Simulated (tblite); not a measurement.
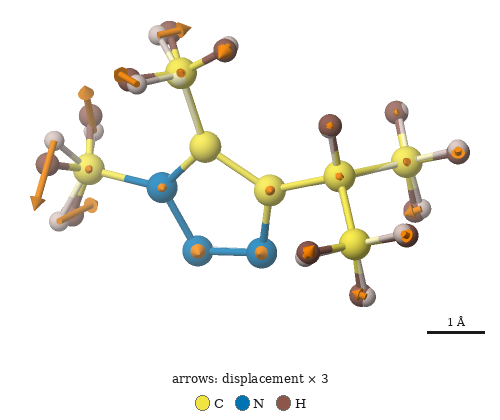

A relaxation of C7H13N3. The starting structure is drawn faded, the final one solid; orange arrows show the displacements, magnified 3 times. The two geometries are superimposed by the best rigid fit.

Style: ball-and-stick. Shown at a tilt.

Computed with GFN2-xTB geometry optimisation, gas phase (tblite 0.8.0). 

Q: Describe the change and its energy.

A: The energy falls by 16.3 kJ/mol in 86 geometry steps. The largest moves after the best rigid fit, 0.44 Å, are those of H atoms. By element the largest moves are H 0.44 Å, N 0.12 Å, C 0.05 Å. Among the contacts that change: N–N 1.328 → 1.278 Å, C–N 1.376 → 1.351 Å, C–C 1.368 → 1.384 Å, C–C 1.517 → 1.529 Å. Among the angles between lasting bonds that change: C–C–C 112.7° → 109.8°, C–C–N 119.9° → 122.2°, C–N–N 107.6° → 109.7°. Groups turn about C–N by about 25°.
